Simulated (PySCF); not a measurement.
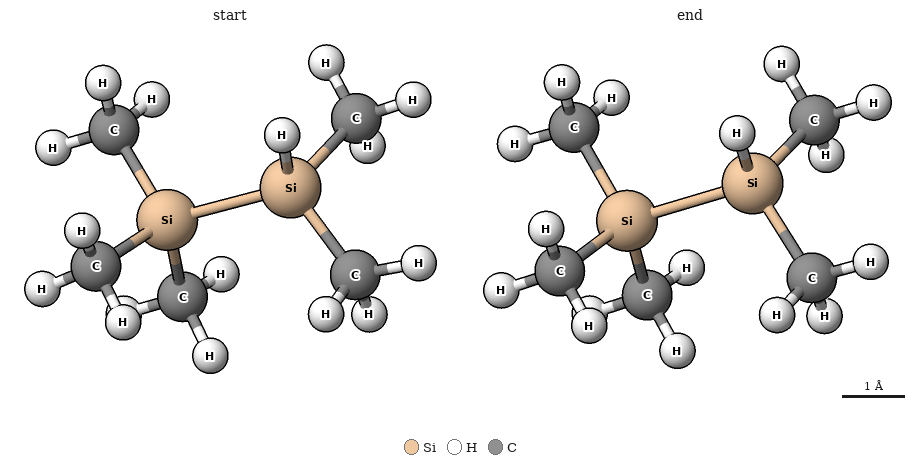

The structure of C$_{5}$H$_{16}$Si$_{2}$ before (left) and after (right) a relaxation, at one scale.

A ball-and-stick model, seen at a tilt.

The start comes from GFN2-xTB. Its atoms were then displaced at random by about 0.03 Å.

The calculation used PBE0-D3(BJ)/def2-SVP geometry optimisation, gas phase in PySCF. 

Summarise the run.

The largest move after the best rigid fit is that of an H atom, 0.17 Å. Largest moves by element: H 0.17 Å, Si 0.11 Å, C 0.11 Å. Some distances before and after: C–Si 1.985 → 1.891 Å, C–H 1.187 → 1.102 Å, C–Si 1.811 → 1.891 Å, C–Si 1.960 → 1.891 Å. Bond angles that change, for instance: H–C–H 99.3° → 107.9°, Si–C–H 118.1° → 111.4°, H–Si–C 102.3° → 108.5°. The energy falls by 22.5 kcal/mol in 6 geometry steps. Cost: 99 s on 2 threads of Intel(R) Xeon(R) Platinum 8259CL CPU @ 2.50GHz (shared host).
